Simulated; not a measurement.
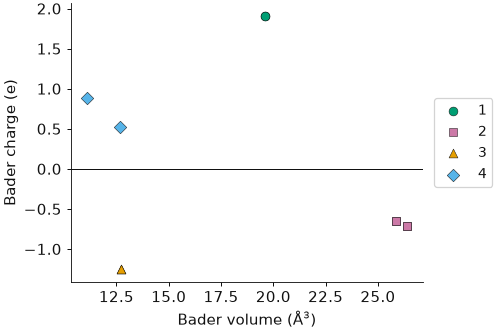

Bader charges of the atoms (positive: electrons lost), against the volumes of their basins.

The material is LaNiSe₂O, space group C2/m, 10 atoms in the cell, a structure borrowed from another compound.

Level of theory: DFT with PBE, PAW plane waves, Ueff = 5.16 eV on Ni d; intersite V = 0.99 eV between Ni d and Se p, spin-polarised, 5×3×2 k mesh.

Which number is which element?

Answer. 1 is La; 2 is Se; 3 is O; 4 is Ni. The Bader charges are La +1.91 e, Ni from +0.52 to +0.89 e, Se from −0.71 to −0.65 e and O −1.25 e.

The structure was built from a prototype or by substitution, so it need not be a known phase. The atoms aren't at rest in this cell (largest force 1.5 eV/Å), so the relaxed material can differ.

Run time: the run behind this (10 atoms in its input) took 89 s on 2 threads (processor not recorded). The program was a development build.
